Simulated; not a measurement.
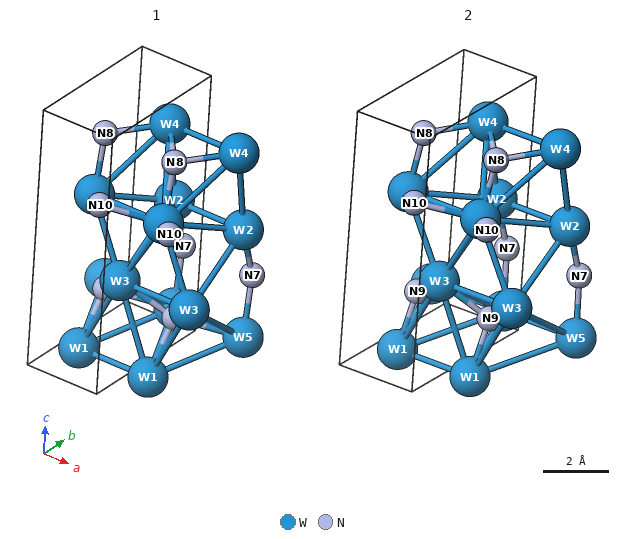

Two geometries of solid W₃N₂ (a generated structure, set up in P1) (coarse preliminary run), drawn at one scale. One is the start of a relaxation, the other its converged end. A ball-and-stick model of the cell of the calculation, repeated 2 × 1 × 1 with one cell outlined, seen from a free direction.

Computed with DFT PBE, scalar-relativistic, plane waves, PAW. (plane-wave cutoff 420 eV; k-point mesh 6 × 4 × 2; occupations gaussian; smearing width 0.1 eV; no spin polarisation; cell and atoms relaxed; force threshold 0.04 eV/Å; at most 70 steps)

Which of the two is the end point?

Structure 1 is the relaxed one. The energy falls by 70.6 meV per atom in 9 accepted moves (13 points after the start). The largest force component goes from 1.4 to 0.028 eV/Å. Pressure: 1.92 GPa at the start and −0.05 GPa at the end. The line search rejected the trial steps at points 5, 8, 11 of the run, counted from 0. The SCF was repeated once at an unchanged geometry on a basis and grid sized afresh for the cell, which shifted the energy by 0.6 meV per atom at most. The largest move relative to the cell is that of a W atom, 0.27 Å in a general direction near [−3 −1 0]. Largest moves by element: W 0.27 Å, N 0.19 Å. Cell: a 2.816 → 2.803 Å (−0.5 %), b 4.950 → 4.891 Å (−1.2 %), c 9.402 → 9.433 Å (+0.3 %), α 88.5° → 89.0°, β 85.7° → 86.4°, γ 84.7° → 90.7°. Volume −0.8 %. Among the contacts that change: N–W 2.816 → 2.285 Å, W–W 3.097 → 3.471 Å, W–W 3.524 → 3.227 Å, W–W 3.821 → 3.535 Å. New near contacts form, among them: N–W (2.82 → 2.29 Å). Among the angles between lasting bonds that change: W–N–W 113.6° → 98.8°, W–N–W 146.0° → 160.4°, W–N–W 109.7° → 101.7°. The space group stays P1 (No. 1). Cost: 8.4 min on 1 thread of Intel(R) Xeon(R) Processor @ 2.50GHz (Skylake/Cascade Lake), on a shared host, peak memory 0.48 GiB.

Limits of the set-up: the k-point mesh may be coarse for a cell with partly filled bands.
